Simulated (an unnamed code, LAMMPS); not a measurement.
# Glassy CaAl2Si2O8 (91 atoms) in motion, part 2 of 3

Aim: follow glassy CaAl2Si2O8 (91 atoms) for a short time with forces from DFT, then look at structure and electrons in the last frame.

unnamed code; Kohn-Sham DFT, PBE, PAW (set soft_2), plane waves.

The cell: 14 Al, 7 Ca, 56 O and 14 Si. The quench rate of 10 K/ps is orders of magnitude faster than experiment. The network of bonds at the start is that of the classical potential that made the cell. Only the Γ point is sampled, in a cell whose shortest periodic width is 11 Å.

So far. Step 3 (Single point at the start): Neighbours are counted within 2.19 Å (O-Al), 2.12 Å (O-Si), 2.93 Å (O-Ca).

### Step 4. Dynamics at 300 K

A Langevin thermostat couples each atom to a heat bath, at the price of damped dynamics. The time step is 1.0 fs.

File input.yaml:

```yaml
crystal:
  lattice:
    - [10.6093, 0.0, 0.0]
    - [0.0, 10.6093, 0.0]
    - [0.0, 0.0, 10.6093]
  atoms:
    [... the 91 atom lines of step 3 ...]
kpoints:
  mp_grid: { grid: [1, 1, 1] }
hamiltonian:
  xc: pbe
scf:
  occupations: { method: fermi_dirac, width: 0.05 }
output:
  forces: true
  stress: true
md:
  timestep: 1.0
  n_steps: 354
  ensemble: nvt_langevin
  temperature: 300
  initial_velocities: maxwell_boltzmann
  seed: 7147
```

Launch:

```console
dft run input.yaml --threads 4 --pin off --max-ram 8192MiB --backend cpu --events-out ev --progress --plain --runs-dir out
```

Numbers of over 12 decimals in the logs are rounded to 6 here.

The log of the run:

```text
Warning: md: disabling space-group detection — thermal motion breaks the input geometry's symmetry, so no spatial operation reduces the k-mesh or symmetrises the density; time reversal is kept, so that k and −k are solved as one point where they differ and the mesh holds both, and exact exchange and, on two spinor components, a DFT+U term hold to it where the run has them: [...]
Warning: output.stress: scf.convergence.dr2_threshold = 9.1e-8 eV (the default of an md: trajectory) is looser than the 9.1e-9 eV advised for a printed stress (1e-10 eV for each atom of the cell: 91). What an SCF threshold leaves in a stress goes as its square root, and in the free energy as the threshold itself, and one threshold admits the most on a small cell: [...]
[...]
Crystal: 91 atoms, lattice volume = 1194.154 Å³
Basis set: ecut = 420 eV, 23439 PW (Γ), exchange–correlation on 144×144×144 points (8 copies of the dense FFT grid, shifted against one another)
Bands: 343, of which v1, the nominal top of the filled ones, is band 252 counted from 1 (251 counted from 0)
Symmetry: 1 space group operations
k-points: 1
[...]
SCF iter   1: F=—  HF=-61034.871018 eV  |F-HF|=—  |Δ(HF+E_count)|=         —  Δρ=2.11e-3  dr2=7.10e-2  ethr=1.77e-3  ⟨swp⟩=7.0  Hψ=1663  notcnv=0  defer=68
[...]
SCF iter   9: F=-61034.878788 eV  HF=-61034.878788 eV  |F-HF|=2.02e-8  |Δ(HF+E_count)|=   1.56e-7  Δρ=2.06e-6  dr2=5.57e-8  ethr=1.81e-11  ⟨swp⟩=3.0  Hψ=1219  notcnv=0
SCF 1 converged in 9 iterations: F = -61034.878788 eV  dr2 = 5.57e-8
[...]
md step     0: t =     0.00 fs  T =   296.7 K  F+E_penalty+E_count = -61034.87878805 eV  E_kin = 3.490020 eV  P_inst = 6.8156 GPa  (9 SCF iters)
[... from here on, the SCF cycles and remarks between the steps are left out ...]
md step     1: t =     1.00 fs  T =   310.6 K  F+E_penalty+E_count = -61034.98430334 eV  E_kin = 3.653666 eV  P_inst = 6.8051 GPa  (8 SCF iters)
md step     2: t =     2.00 fs  T =   327.1 K  F+E_penalty+E_count = -61035.18240738 eV  E_kin = 3.847082 eV  P_inst = 6.7189 GPa  (8 SCF iters)
md step     3: t =     3.00 fs  T =   347.9 K  F+E_penalty+E_count = -61035.42164810 eV  E_kin = 4.092503 eV  P_inst = 6.5823 GPa  (8 SCF iters)
md step     4: t =     4.00 fs  T =   368.8 K  F+E_penalty+E_count = -61035.67556401 eV  E_kin = 4.338007 eV  P_inst = 6.4030 GPa  (9 SCF iters)
md step     5: t =     5.00 fs  T =   379.4 K  F+E_penalty+E_count = -61035.91492196 eV  E_kin = 4.462434 eV  P_inst = 6.1838 GPa  (6 SCF iters)
md step     6: t =     6.00 fs  T =   390.3 K  F+E_penalty+E_count = -61036.10806514 eV  E_kin = 4.591003 eV  P_inst = 5.9570 GPa  (6 SCF iters)
md step     7: t =     7.00 fs  T =   403.2 K  F+E_penalty+E_count = -61036.25328422 eV  E_kin = 4.742228 eV  P_inst = 5.7258 GPa  (6 SCF iters)
md step     8: t =     8.00 fs  T =   400.9 K  F+E_penalty+E_count = -61036.35888496 eV  E_kin = 4.715898 eV  P_inst = 5.4758 GPa  (6 SCF iters)
md step     9: t =     9.00 fs  T =   404.7 K  F+E_penalty+E_count = -61036.42343238 eV  E_kin = 4.760076 eV  P_inst = 5.2346 GPa  (6 SCF iters)
md step    10: t =    10.00 fs  T =   410.7 K  F+E_penalty+E_count = -61036.44722332 eV  E_kin = 4.830631 eV  P_inst = 4.9948 GPa  (8 SCF iters)
md step    11: t =    11.00 fs  T =   410.1 K  F+E_penalty+E_count = -61036.45142990 eV  E_kin = 4.824019 eV  P_inst = 4.7418 GPa  (6 SCF iters)
md step    12: t =    12.00 fs  T =   407.6 K  F+E_penalty+E_count = -61036.46596582 eV  E_kin = 4.793990 eV  P_inst = 4.4779 GPa  (6 SCF iters)
md step    13: t =    13.00 fs  T =   416.7 K  F+E_penalty+E_count = -61036.51023586 eV  E_kin = 4.901506 eV  P_inst = 4.2198 GPa  (6 SCF iters)
md step    14: t =    14.00 fs  T =   417.7 K  F+E_penalty+E_count = -61036.58083973 eV  E_kin = 4.912880 eV  P_inst = 3.9516 GPa  (6 SCF iters)
md step    15: t =    15.00 fs  T =   429.9 K  F+E_penalty+E_count = -61036.67075386 eV  E_kin = 5.056729 eV  P_inst = 3.6964 GPa  (6 SCF iters)
md step    16: t =    16.00 fs  T =   427.8 K  F+E_penalty+E_count = -61036.76904437 eV  E_kin = 5.031820 eV  P_inst = 3.4320 GPa  (6 SCF iters)
md step    17: t =    17.00 fs  T =   440.8 K  F+E_penalty+E_count = -61036.86650216 eV  E_kin = 5.184480 eV  P_inst = 3.2006 GPa  (6 SCF iters)
md step    18: t =    18.00 fs  T =   441.5 K  F+E_penalty+E_count = -61036.95201361 eV  E_kin = 5.193610 eV  P_inst = 2.9805 GPa  (6 SCF iters)
md step    19: t =    19.00 fs  T =   442.7 K  F+E_penalty+E_count = -61037.01212337 eV  E_kin = 5.207032 eV  P_inst = 2.7866 GPa  (6 SCF iters)
md step    20: t =    20.00 fs  T =   446.3 K  F+E_penalty+E_count = -61037.03892371 eV  E_kin = 5.249731 eV  P_inst = 2.6192 GPa  (8 SCF iters)
md step    21: t =    21.00 fs  T =   448.6 K  F+E_penalty+E_count = -61037.02892517 eV  E_kin = 5.276220 eV  P_inst = 2.4738 GPa  (6 SCF iters)
md step    22: t =    22.00 fs  T =   443.1 K  F+E_penalty+E_count = -61036.98453948 eV  E_kin = 5.211823 eV  P_inst = 2.3440 GPa  (6 SCF iters)
md step    23: t =    23.00 fs  T =   440.3 K  F+E_penalty+E_count = -61036.92503821 eV  E_kin = 5.179641 eV  P_inst = 2.2454 GPa  (6 SCF iters)
[...]
md step   347: t =   347.00 fs  T =   324.2 K  F+E_penalty+E_count = -61037.07460143 eV  E_kin = 3.813926 eV  P_inst = 2.2836 GPa  (6 SCF iters)
md step   348: t =   348.00 fs  T =   327.7 K  F+E_penalty+E_count = -61037.10491104 eV  E_kin = 3.854789 eV  P_inst = 2.3528 GPa  (6 SCF iters)
md step   349: t =   349.00 fs  T =   329.3 K  F+E_penalty+E_count = -61037.13165727 eV  E_kin = 3.873068 eV  P_inst = 2.4188 GPa  (6 SCF iters)
md step   350: t =   350.00 fs  T =   336.5 K  F+E_penalty+E_count = -61037.15977441 eV  E_kin = 3.958045 eV  P_inst = 2.4843 GPa  (8 SCF iters)
md step   351: t =   351.00 fs  T =   337.4 K  F+E_penalty+E_count = -61037.18966191 eV  E_kin = 3.968217 eV  P_inst = 2.5353 GPa  (6 SCF iters)
md step   352: t =   352.00 fs  T =   340.7 K  F+E_penalty+E_count = -61037.23011435 eV  E_kin = 4.006996 eV  P_inst = 2.5823 GPa  (6 SCF iters)
md step   353: t =   353.00 fs  T =   347.2 K  F+E_penalty+E_count = -61037.27996285 eV  E_kin = 4.084452 eV  P_inst = 2.6306 GPa  (6 SCF iters)
md step   354: t =   354.00 fs  T =   358.7 K  F+E_penalty+E_count = -61037.34382398 eV  E_kin = 4.219614 eV  P_inst = 2.6837 GPa  (8 SCF iters)
SCF converged after 8 iterations
Free energy (F): -61037.343824 eV
[...]
Internal energy: -61037.343824 eV  (E = F + TS)
E sigma→0 (E₀):  -61037.343824 eV
Fermi energy:    6.444681 eV
[...]
--- Forces (eV/Å), atoms counted from 1 ---
  atom   1  Al    -1.60186597     0.40960080    -0.54876531
  atom   2  Al    -0.27730283    -1.00721723     1.29662476
  atom   3  Al    -0.81309476     1.48459222    -0.36500279
  atom   4  Al    -0.42832481    -0.08469893    -0.75165972
  atom   5  Al    -1.79958557     0.89568407     0.52262613
  atom   6  Al    -0.22032493    -0.96206296    -0.92378617
  atom   7  Al     1.09340282    -0.31647109     0.32691884
  atom   8  Al     0.70204613     0.18555572    -0.42898281
  atom   9  Al    -0.05923696     0.79438437    -1.19742919
  atom  10  Al    -0.22789817    -2.67320473    -0.23801393
  atom  11  Al     0.84113742    -0.48572974    -0.17395456
  atom  12  Al     0.43296611    -1.08478047     0.07995759
  atom  13  Al     0.79874459     0.01684633     0.28463046
  atom  14  Al    -0.25480122     0.98397824    -0.64158133
[...]
atom  90  Si    -1.02091038     0.53509342    -0.25140447
  atom  91  Si     0.70959886     0.26961759     1.09201596
  max |Σ_I F_I| component: 1.44e-4 eV/Å
--- Stress (GPa, compression-positive) ---
        2.453388       0.468296      -1.613821
        0.468286       2.155521       0.626221
       -1.613830       0.626220       2.309848
  P = ⅓ Tr σ = 2.3063 GPa (23.063 kbar)
--- MD trajectory: 354 steps, t = 0.0 → 354.0 fs ---
  final state: T = 358.7 K   F+E_penalty+E_count = -61037.34382398 eV   E_kin = 4.219614 eV
```

Elapsed: 48 min, on 4 threads of Arm Neoverse V1, shared host; peak memory 1.5 GiB; 3 h of CPU time.

The program notes that the SCF threshold is loose for the stress and it switched symmetry off.

The trajectory, sampled:

| time (fs) | T (K) | potential (meV/atom) |
| --- | --- | --- |
| 0.0 | 297 | 0.0 |
| 24.0 | 433 | -21.7 |
| 47.0 | 347 | -15.4 |
| 71.0 | 388 | -20.2 |
| 94.0 | 383 | -19.3 |
| 118.0 | 326 | -16.3 |
| 142.0 | 374 | -29.4 |
| 165.0 | 347 | -27.2 |
| 189.0 | 328 | -22.5 |
| 212.0 | 348 | -25.3 |
| 236.0 | 299 | -20.5 |
| 260.0 | 370 | -26.5 |
| 283.0 | 313 | -27.2 |
| 307.0 | 351 | -27.3 |
| 330.0 | 327 | -22.6 |
| 354.0 | 359 | -27.1 |

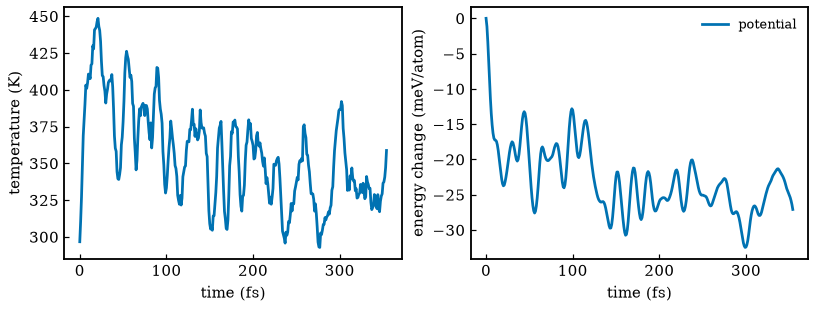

Temperature and energies against time.

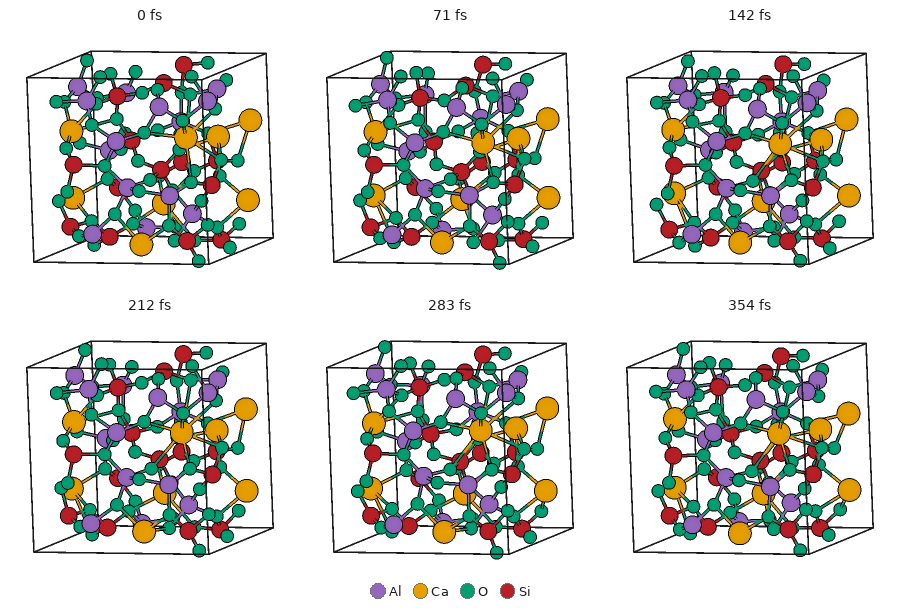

6 frames of the run. Bonds to atoms that aren't drawn are left out.

Mean square displacement from the first frame to the last: Al 0.036 Å², Ca 0.093 Å², O 0.058 Å², Si 0.017 Å².

Mean square displacement against time lag:

| time lag (fs) | Al (Å²) | Ca (Å²) | O (Å²) | Si (Å²) |
| --- | --- | --- | --- | --- |
| 1.0 | 3.3e-5 | 2.0e-5 | 5.5e-5 | 3.4e-5 |
| 15.0 | 0.00593 | 0.00415 | 0.00955 | 0.00550 |
| 30.0 | 0.0146 | 0.0140 | 0.0233 | 0.0114 |
| 52.0 | 0.0207 | 0.0299 | 0.0374 | 0.0161 |
| 67.0 | 0.0229 | 0.0379 | 0.0408 | 0.0178 |
| 81.0 | 0.0245 | 0.0428 | 0.0434 | 0.0196 |
| 96.0 | 0.0251 | 0.0461 | 0.0458 | 0.0213 |
| 111.0 | 0.0252 | 0.0483 | 0.0477 | 0.0227 |
| 125.0 | 0.0256 | 0.0494 | 0.0481 | 0.0220 |
| 147.0 | 0.0244 | 0.0508 | 0.0463 | 0.0194 |
| 162.0 | 0.0240 | 0.0522 | 0.0463 | 0.0189 |
| 177.0 | 0.0239 | 0.0537 | 0.0473 | 0.0190 |

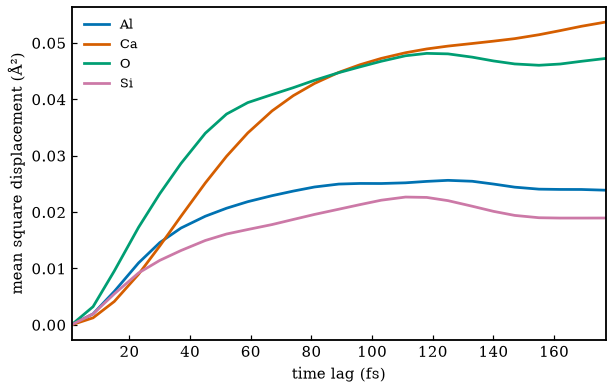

Mean square displacement, plotted against time lag.

Over the second half of 354 fs the temperature averages 339 K with swings of 23 K r.m.s. From first frame to last Ca has the largest mean square displacement, 0.093 Å² at the end; the farthest move is 0.57 Å. The count of bonds goes from 154 in the first frame to 155 in the last, by one set of cutoffs: 1 pairs passed out of them and 2 came within. The run spans 0.35 ps, too short for its means to be equilibrium values.

### Step 5. Distances and neighbours late in the run

The g(r) is a mean over the second half; what follows it is taken at the last frame.

Bonds before and after, by the cutoffs listed below:

| pair | bonds before | bonds after | mean before (Å) | mean after (Å) | spread before (Å) | spread after (Å) |
| --- | --- | --- | --- | --- | --- | --- |
| O-Al | 57 | 57 | 1.778 | 1.794 | 0.109 | 0.096 |
| O-Si | 56 | 56 | 1.614 | 1.640 | 0.048 | 0.046 |
| O-Ca | 41 | 42 | 2.490 | 2.455 | 0.162 | 0.186 |

Density 2.71 g/cm³, 13.12 Å³ an atom.

Mean of 14 frames. Pair distribution functions g(r), in bins of 0.2 Å:

| r (Å) | total | O-O | O-Al | O-Si | O-Ca | Al-Al | Al-Si |
| --- | --- | --- | --- | --- | --- | --- | --- |
| 1.50 | 0.44 | 0.00 | 0.00 | 2.32 | 0.00 | 0.00 | 0.00 |
| 1.70 | 3.26 | 0.00 | 7.04 | 10.21 | 0.00 | 0.00 | 0.00 |
| 1.90 | 0.69 | 0.00 | 3.63 | 0.01 | 0.00 | 0.00 | 0.00 |
| 2.10 | 0.08 | 0.00 | 0.12 | 0.00 | 0.62 | 0.00 | 0.00 |
| 2.30 | 0.39 | 0.02 | 0.03 | 0.00 | 3.95 | 0.00 | 0.00 |
| 2.50 | 0.70 | 1.18 | 0.01 | 0.00 | 2.58 | 0.00 | 0.00 |
| 2.70 | 1.40 | 3.33 | 0.05 | 0.13 | 0.93 | 0.61 | 0.07 |
| 2.90 | 1.10 | 1.98 | 0.30 | 0.20 | 0.47 | 1.14 | 2.06 |
| 3.10 | 1.13 | 1.35 | 0.52 | 0.35 | 0.52 | 3.34 | 3.64 |
| 3.30 | 0.96 | 0.76 | 0.95 | 0.55 | 0.50 | 2.85 | 2.71 |
| 3.50 | 0.76 | 0.66 | 0.88 | 0.73 | 0.46 | 0.83 | 0.01 |
| 3.70 | 0.87 | 0.58 | 1.09 | 1.31 | 0.73 | 0.25 | 0.24 |
| 3.90 | 1.08 | 0.57 | 1.62 | 1.71 | 1.31 | 0.27 | 0.49 |
| 4.10 | 1.15 | 0.68 | 1.59 | 1.84 | 1.23 | 0.95 | 0.84 |
| 4.30 | 1.14 | 0.76 | 1.55 | 1.69 | 1.52 | 0.65 | 0.64 |
| 4.50 | 1.03 | 0.84 | 1.36 | 1.09 | 1.18 | 0.89 | 1.31 |
| 4.70 | 1.04 | 1.23 | 0.90 | 0.83 | 1.15 | 0.89 | 1.29 |
| 4.90 | 0.99 | 1.32 | 0.63 | 0.65 | 1.12 | 0.90 | 1.02 |
| 5.10 | 1.03 | 1.33 | 0.72 | 0.57 | 1.11 | 0.77 | 1.53 |

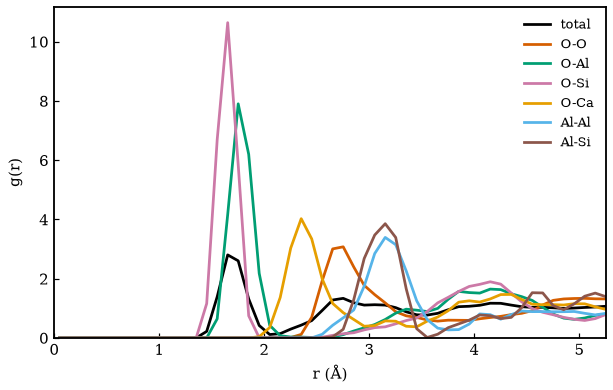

Pair distribution functions, lightly smoothed.

Bonds by pair of elements; cutoffs follow the first minimum of g(r), held within bounds set by covalent radii, and pairs that aren't listed don't count as bonded:

| pair A-B | cutoff (Å) | bonds | mean length (Å) | spread (Å) | shortest (Å) | B about A | A about B |
| --- | --- | --- | --- | --- | --- | --- | --- |
| O-Al | 2.49 | 57 | 1.79 | 0.096 | 1.65 | 1.02 | 4.07 |
| O-Si | 2.12 | 56 | 1.64 | 0.046 | 1.55 | 1 | 4 |
| O-Ca | 2.98 | 42 | 2.46 | 0.186 | 2.21 | 0.75 | 6 |

How many atoms have how many bonded neighbours:

| element | mean | 2 | 3 | 4 | 5 | 6 | 7 |
| --- | --- | --- | --- | --- | --- | --- | --- |
| Al | 4.07 | 0 | 0 | 13 | 1 | 0 | 0 |
| Ca | 6 | 0 | 0 | 0 | 1 | 5 | 1 |
| O | 2.77 | 18 | 33 | 5 | 0 | 0 | 0 |
| Si | 4 | 0 | 0 | 14 | 0 | 0 | 0 |

Bond angles, per cent of each kind in bins of 5°:

| angle (°) | O-Ca-O | O-Al-O | O-Si-O | Al-O-Ca | Ca-O-Si |
| --- | --- | --- | --- | --- | --- |
| 55–60 | 3.8 | 0.0 | 0.0 | 0.0 | 0.0 |
| 60–65 | 4.7 | 0.0 | 0.0 | 0.0 | 0.0 |
| 65–70 | 8.5 | 0.0 | 0.0 | 0.0 | 0.0 |
| 70–75 | 4.7 | 0.0 | 0.0 | 0.0 | 0.0 |
| 75–80 | 4.7 | 0.0 | 0.0 | 2.7 | 0.0 |
| 80–85 | 10.4 | 2.3 | 0.0 | 0.0 | 5.6 |
| 85–90 | 10.4 | 2.3 | 0.0 | 8.1 | 11.1 |
| 90–95 | 1.9 | 6.8 | 1.2 | 5.4 | 16.7 |
| 95–100 | 5.7 | 11.4 | 4.8 | 8.1 | 5.6 |
| 100–105 | 5.7 | 21.6 | 19.0 | 5.4 | 8.3 |
| 105–110 | 8.5 | 14.8 | 35.7 | 13.5 | 13.9 |
| 110–115 | 3.8 | 9.1 | 14.3 | 10.8 | 2.8 |
| 115–120 | 1.9 | 15.9 | 21.4 | 8.1 | 2.8 |
| 120–125 | 1.9 | 8.0 | 1.2 | 10.8 | 5.6 |
| 125–130 | 2.8 | 4.5 | 2.4 | 8.1 | 8.3 |
| 130–135 | 4.7 | 2.3 | 0.0 | 8.1 | 5.6 |
| 135–140 | 0.9 | 0.0 | 0.0 | 0.0 | 8.3 |
| 140–145 | 0.9 | 0.0 | 0.0 | 2.7 | 2.8 |
| 145–150 | 2.8 | 0.0 | 0.0 | 5.4 | 2.8 |
| 150–155 | 4.7 | 0.0 | 0.0 | 2.7 | 0.0 |
| 155–160 | 1.9 | 0.0 | 0.0 | 0.0 | 0.0 |
| 160–165 | 2.8 | 0.0 | 0.0 | 0.0 | 0.0 |
| 165–170 | 1.9 | 1.1 | 0.0 | 0.0 | 0.0 |

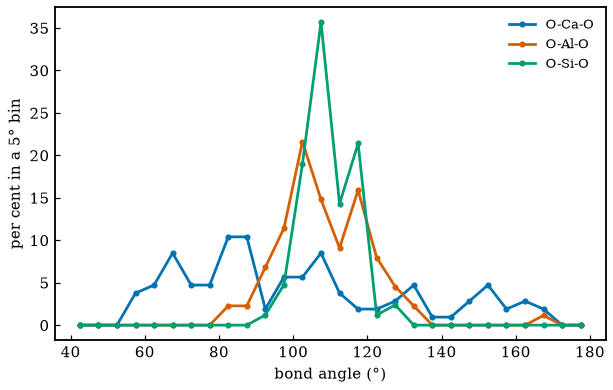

Distributions of the most common bond angles.

Bond angles (no mean is given where the spread exceeds 20°):

| angle | count | mean (°) | spread (°) |
| --- | --- | --- | --- |
| O-Ca-O | 106 | - | - |
| O-Al-O | 88 | 109 | 12.8 |
| O-Si-O | 84 | 109 | 6.7 |
| Al-O-Ca | 37 | 114 | 18 |
| Ca-O-Si | 36 | 109 | 18.9 |

Oxygen atoms by the number of network formers (Si, P, Ge, B, Al, As, Ga) bound to them:

| network formers bound to O | O atoms | per cent |
| --- | --- | --- |
| 0 | 0 | 0 |
| 1 | 6 | 10.7 |
| 2 | 43 | 76.8 |
| 3 | 7 | 12.5 |

Network units: each former by its oxygen neighbours and how many of them bridge to another former:

| former | O neighbours | bridging O | atoms |
| --- | --- | --- | --- |
| Si | 4 | 3 | 5 |
| Si | 4 | 4 | 9 |
| Al | 4 | 3 | 1 |
| Al | 4 | 4 | 12 |
| Al | 5 | 5 | 1 |

Bond length by coordination (bonds to H left out):

| element | coordination | atoms | mean bond length (Å) |
| --- | --- | --- | --- |
| Al | 4 | 13 | 1.78 |
| Al | 5 | 1 | 1.91 |
| Ca | 5 | 1 | 2.37 |
| Ca | 6 | 5 | 2.43 |
| Ca | 7 | 1 | 2.60 |
| O | 2 | 18 | 1.70 |
| O | 3 | 33 | 1.94 |
| O | 4 | 5 | 2.18 |

Rings of the network by King's shortest-path rule, up to 12 atoms, one path for each pair of neighbours; H, halogens, alkali and alkaline-earth atoms are left out, and the last column divides by all other atoms, bonded or not:

| ring size (atoms) | rings | per network atom |
| --- | --- | --- |
| 4 | 1 | 0.012 |
| 6 | 5 | 0.06 |
| 8 | 9 | 0.107 |
| 10 | 16 | 0.19 |
| 12 | 20 | 0.238 |

For some of the pairs, g(r) has its first main peak near 2.7 Å (O-O), 1.8 Å (O-Al), 1.6 Å (O-Si), 2.3 Å (O-Ca), 3.1 Å (Al-Al) and 3.2 Å (Al-Si). Counting bonds as in the table, 93 % of Al atoms have 4, 71 % of Ca atoms have 6, 59 % of O atoms have 3 and all Si atoms have 4 bonded neighbours. 77 % of the oxygens bridge two formers (Si and Al) and 11 % are non-bridging; 12 % join three. The commonest Al unit has 4 oxygens, 4 of them shared with other formers (12 of 14 atoms). Rings of 12 atoms are the most common (39 % of those counted); sizes run from 4 to 12, where the search stops.

[end of part 2 of 3]

[Logs are printed without paths, hosts, clocks, repeated set-up lines and the standing remarks that a program may print on its own settings, such as how far it seeks lower states.]

[Hosts, paths, dates, database ids (printed as entryN), source tags and the programs' standing remarks are cut or masked in the printed files.]
